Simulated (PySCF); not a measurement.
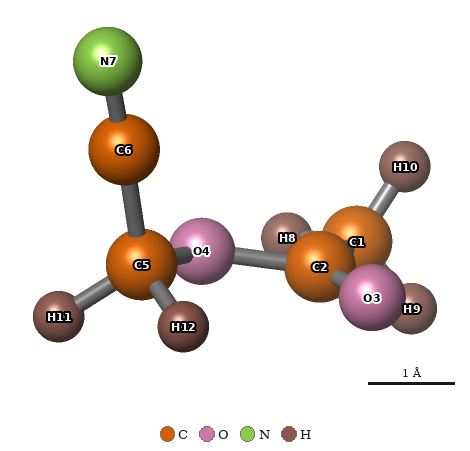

Figure 1. The input geometry (ball-and-stick view, seen at a tilt; atoms are numbered from 1 in the order of the input). Bond lengths as drawn: C–C 1.48 to 1.51 Å, C–H 1.03 to 1.18 Å, C–N 1.16 Å and C–O 1.17 to 1.42 Å.

## C4H5NO2: NMR shielding calculation

System: C4H5NO2 (cyanomethyl acetate).
Method: GIAO PBE0/pcSseg-1 NMR shielding, non-relativistic, gas phase (PySCF 2.14.0).

The geometry comes from this level: GFN2-xTB, MD frame at 7600.5 fs, 700 K. Figures and captions count atoms from 1; the log counts them from 0 in places.

The program's output:
```
coarse grid: 10680 points
cycle   1  E = -359.9126241033  dE =  1.116e+00  |g| = 9.582e-01  |ddm| = 3.133e+00
cycle   2  E = -359.4563595683  dE =  4.563e-01  |g| = 1.803e+00  |ddm| = 1.745e+00
cycle   3  E = -360.0729572739  dE = -6.166e-01  |g| = 3.074e-01  |ddm| = 1.273e+00
cycle   4  E = -360.0902731934  dE = -1.732e-02  |g| = 9.306e-02  |ddm| = 2.253e-01
cycle   5  E = -360.0916934850  dE = -1.420e-03  |g| = 3.683e-02  |ddm| = 7.203e-02
cycle   6  E = -360.0919456084  dE = -2.521e-04  |g| = 1.291e-02  |ddm| = 2.719e-02
cycle   7  E = -360.0919761202  dE = -3.051e-05  |g| = 3.177e-03  |ddm| = 8.625e-03
cycle   8  E = -360.0919780575  dE = -1.937e-06  |g| = 5.410e-04  |ddm| = 2.247e-03
final grid: 105104 points
cycle   9  E = -360.1546306934  dE = -1.256e-05  |g| = 1.314e-02  |ddm| = 2.046e-02
cycle  10  E = -360.1545893661  dE =  4.133e-05  |g| = 2.026e-02  |ddm| = 1.802e-02
cycle  11  E = -360.1546610279  dE = -7.166e-05  |g| = 1.566e-03  |ddm| = 1.119e-02
cycle  12  E = -360.1546614633  dE = -4.354e-07  |g| = 4.657e-04  |ddm| = 1.060e-03
cycle  13  E = -360.1546615010  dE = -3.765e-08  |g| = 1.389e-04  |ddm| = 3.486e-04
cycle  14  E = -360.1546615039  dE = -2.905e-09  |g| = 7.762e-05  |ddm| = 1.202e-04
cycle  15  E = -360.1546615051  dE = -1.201e-09  |g| = 1.614e-05  |ddm| = 5.213e-05
cycle  16  E = -360.1546615051  dE = -5.355e-11  |g| = 3.694e-06  |ddm| = 1.288e-05
```

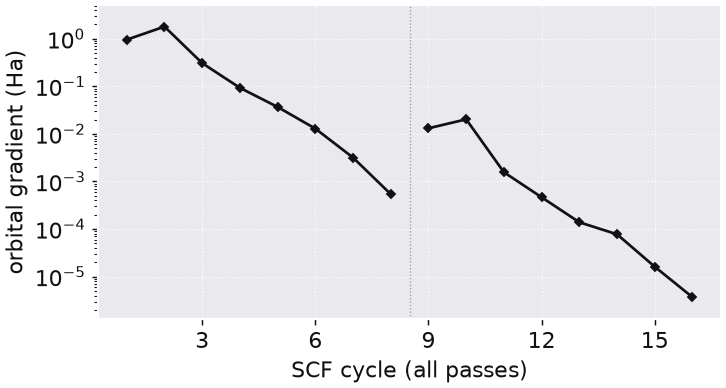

Figure 2. Convergence of the self-consistent field: orbital gradient against the SCF cycle. The dotted line marks the change from a coarse to the final integration grid. The first 8 cycles use a coarse grid, the final grid takes over at cycle 9, and the field converges after 16 cycles in all.

```
converged SCF energy = -360.1546615051

GIAO shielding tensors (ppm)
atom      isotropic    diamagn.    paramagn.     s11        s22        s33       span
  0 C      173.982     253.475     -79.493    154.126    164.411    203.409     49.282
  1 C       18.758     255.621    -236.863    -88.290     65.335     79.230    167.520
  2 O      -87.877     407.678    -495.555   -338.606   -242.637    317.612    656.218
  3 O      125.672     400.891    -275.219    -47.068    175.657    248.427    295.496
  4 C      128.961     243.711    -114.750    100.928    120.321    165.634     64.707
  5 C       64.554     256.713    -192.159    -50.475    -47.800    291.938    342.413
  6 N      -49.016     336.148    -385.164   -222.693   -213.597    289.242    511.935
  7 H       30.088      30.317      -0.229     25.330     29.829     35.104      9.774
  8 H       31.428      34.872      -3.444     27.260     29.755     37.268     10.008
  9 H       30.353      30.756      -0.403     27.222     27.552     36.286      9.064
 10 H       25.316      21.729       3.587     20.745     24.563     30.640      9.894
 11 H       25.730      28.473      -2.743     22.987     25.630     28.574      5.587
```

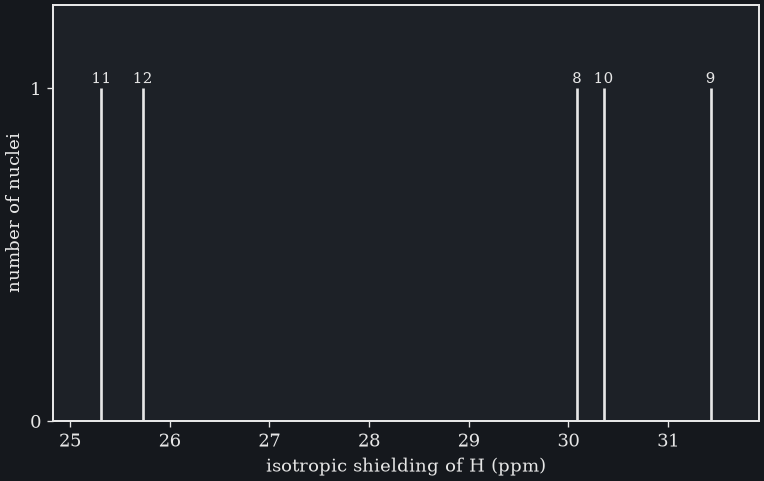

Figure 3. Isotropic shieldings of the hydrogen nuclei in this fixed geometry, labelled by atom number; shielding grows to the right, so chemical shift grows to the left. The least shielded is H11 (25.3 ppm), the most shielded H9 (31.4 ppm).

This output came from the following input.

Input:
```
{"job": {"kind": "nmr", "xc": "PBE0", "basis": "pcSseg-1", "pop": false}, "charge": 0, "multiplicity": 1}
C      2.119056     0.262454    -0.666000
C      1.123001     1.291391    -0.312377
O      0.249408     1.277674     0.463030
O      1.321948     2.422485    -1.106816
C      0.554002     3.606159    -0.963308
C      1.284332     4.610101    -0.103056
N      1.852821     5.400485     0.527617
H      2.614610     0.455220    -1.592396
H      1.537905    -0.585967    -0.703497
H      2.873275     0.061933     0.036594
H      0.309970     3.920656    -2.076659
H     -0.481085     3.422446    -0.568769
```

The first line tells a small driver script what to run in PySCF; the rest is the geometry in Å.

Run as:
```bash
OMP_NUM_THREADS=1 python <driver script> task.json out
```

Key numbers:

| quantity | value |
| --- | --- |
| outcome | converged |
| total energy | −360.154662 hartree |
| HOMO | −8.72 eV |
| LUMO | −0.28 eV |
| dipole moment | 4.09 D |
| isotropic shielding, C | 18.8 to 174.0 ppm |
| isotropic shielding, O | −87.9 to 125.7 ppm |
| isotropic shielding, N | −49.0 ppm |
| isotropic shielding, H | 25.3 to 31.4 ppm |
| hardware | 1 CPU thread, shared host |
| wall time | 21 s |
| peak memory | 0.79 GiB |

Hardware: one thread of Arm Neoverse N1. The machine was shared with other jobs.
